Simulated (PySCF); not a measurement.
## C₂H₄Br₂: single-point calculation

- system: C₂H₄Br₂ (1,1-dibromoethane)
- method: BHLYP/def2-SVP, RKS (PySCF 2.14.0)

The geometry comes from this level: GFN2-xTB.

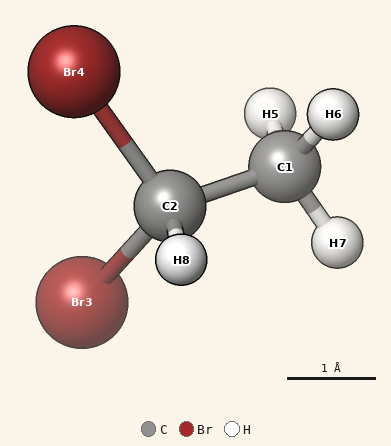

*The input geometry (ball-and-stick view, seen at a tilt; atoms are numbered from 1 in the order of the input).*

Bond lengths as drawn: Br–C 1.96 Å, C–C 1.51 Å and C–H 1.09 Å.

## The input (run.py)
```python
from pyscf import gto, dft

system = gto.M(
    atom=[
    ('C', (0.199900, 0.822780, 0.019650)),
    ('C', (-0.179170, -0.630380, 0.154240)),
    ('Br', (1.284940, -1.792260, -0.438310)),
    ('Br', (-1.789570, -1.037930, -0.885760)),
    ('H', (0.413190, 1.072970, -1.018580)),
    ('H', (-0.618240, 1.451910, 0.368580)),
    ('H', (1.086540, 1.031210, 0.617580)),
    ('H', (-0.397590, -0.918290, 1.182600)),
],
    basis='def2-svp',
    charge=0,
    verbose=3,
    max_memory=1860,
)

mf = dft.RKS(system, xc='bhandhlyp')
mf.conv_tol = 1e-10
mf.grids.level = 5
mf.kernel()
if not mf.converged:
    mf = mf.newton().run(mf.mo_coeff, mf.mo_occ)

e_final = mf.e_tot
print('E = %.10f Eh' % e_final)
```

Command:
```bash
OMP_NUM_THREADS=1 python run.py
```

## The program's output
```
converged SCF energy = -5226.17288355434
E = -5226.1728835543 Eh
```

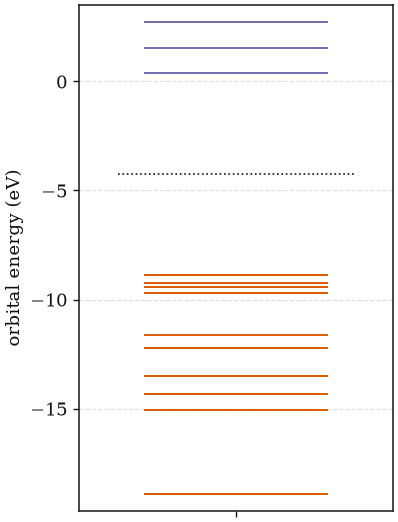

*Orbital energies near the frontier; the dotted line parts filled from empty levels, and levels within 0.02 eV of each other stand side by side.*

Highest filled −8.87 eV, lowest empty 0.40 eV, 9.27 eV apart.

## Summary

| quantity | value |
| --- | --- |
| outcome | converged |
| total energy | −5226.172884 hartree |
| basis functions | 112 |
| HOMO | −8.87 eV |
| LUMO | 0.40 eV |
| dipole moment | 1.98 D |
| hardware | 1 thread of Intel Xeon @ 2.70GHz, 189 GiB of memory available, shared host |
| wall time | 32 s |
| peak memory | 0.63 GiB |
